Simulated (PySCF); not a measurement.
C$_{3}$H$_{9}$PSSi (SMILES P[SiH2]C1CSC1)

The calculation's input:

```
{"job": {"kind": "nmr", "xc": "PBE0", "basis": "pcSseg-1", "every": 1, "pop": false}, "charge": 0, "multiplicity": 1}
P      2.809589     0.276671     0.361732
Si     0.992988    -0.178417    -0.922934
C     -0.473239    -0.568911     0.233415
C     -0.972250     0.673736     0.974037
S     -2.323226     0.919917    -0.234853
C     -1.768239    -0.794193    -0.546304
H      3.418986     0.408636    -0.877135
H      2.467282     1.600458     0.118504
H      0.634732     0.950215    -1.790334
H      1.235022    -1.357815    -1.763652
H     -0.225967    -1.395574     0.905754
H     -1.388195     0.469264     1.960588
H     -0.288743     1.519302     1.033418
H     -2.456934    -1.497279    -0.077703
H     -1.668288    -1.025719    -1.603796
```

Command:

```sh
OMP_NUM_THREADS=1 python ens_run.py task.json out
```

Geometry: GFN2-xTB, coordinate held.

Level of theory: PySCF 2.14.0, PBE0/pcSseg-1, SCF density, gas phase, non-relativistic.

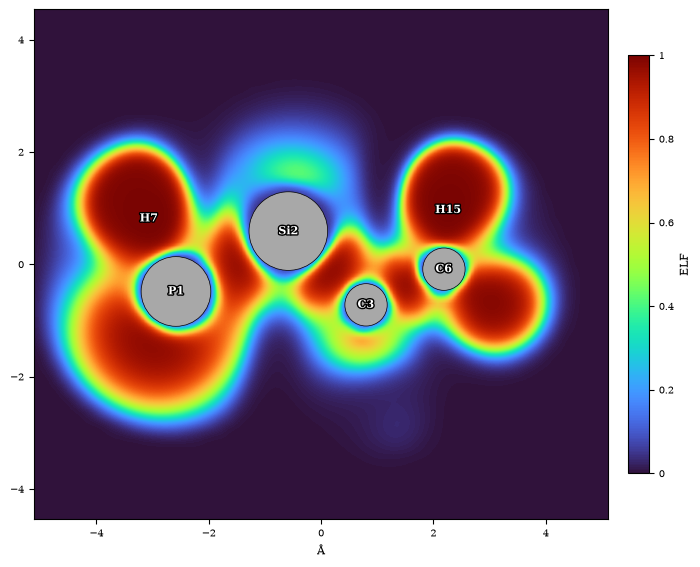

Figure 1. ELF on the plane of atoms P1, Si2 and C3. Grey discs cover the atomic cores.

> Describe what can be read from this map.

- The section cuts through P, Si, C and H sites.
- C–C (1.53 Å): the ELF peaks at about 0.95 between the atoms, as expected for localised, covalent bonding.
- C–Si (1.91 Å): the ELF peaks at about 0.95 between the atoms; a shared electron pair.
- Si–P (2.27 Å): the ELF peaks at about 0.95 between the atoms: a shared electron pair.
- C–H (1.09 Å): the ELF climbs to about 1 towards the hydrogen, as it does in any bond to H; a covalent bond by its length.
- P–H (1.39 Å): the ELF climbs to about 1 towards the hydrogen.
- The ELF also peaks beside P1, away from the bonds: lone-pair regions.

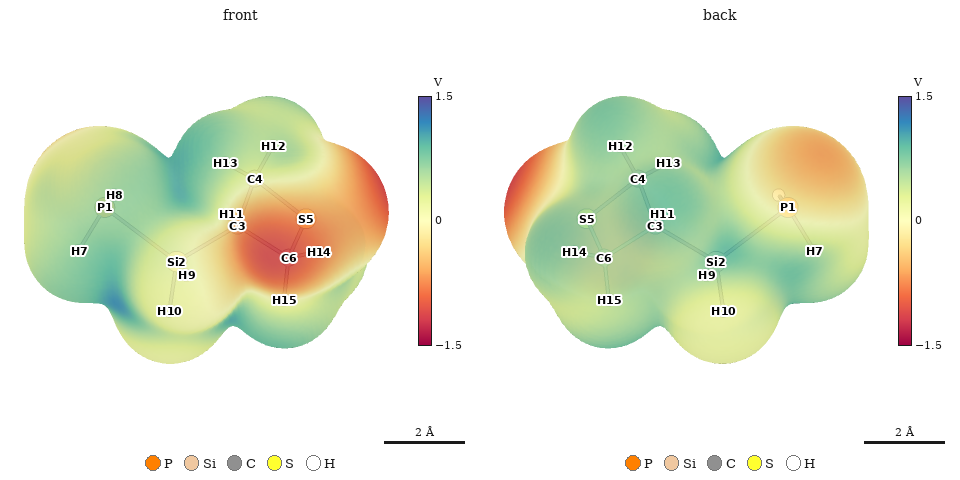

Figure 2. The molecular electrostatic potential painted on the density surface at 0.002 e/bohr³, seen from the front and from behind; red is negative and blue positive.

> Where is the surface potential most negative and most positive?

The most negative region (about −1.1 V) lies over S5, the most positive (about +1.0 V) over Si2.

> What dipole moment does the calculation give?

Its dipole moment is 1.15 D.

The PBE0/pcSseg-1 NMR shielding run behind this (15 atoms in its input) took 28 s of wall time on one thread of Intel Xeon Platinum 8488C, with a peak memory of 0.75 GiB. The host was shared, so the time is rough.
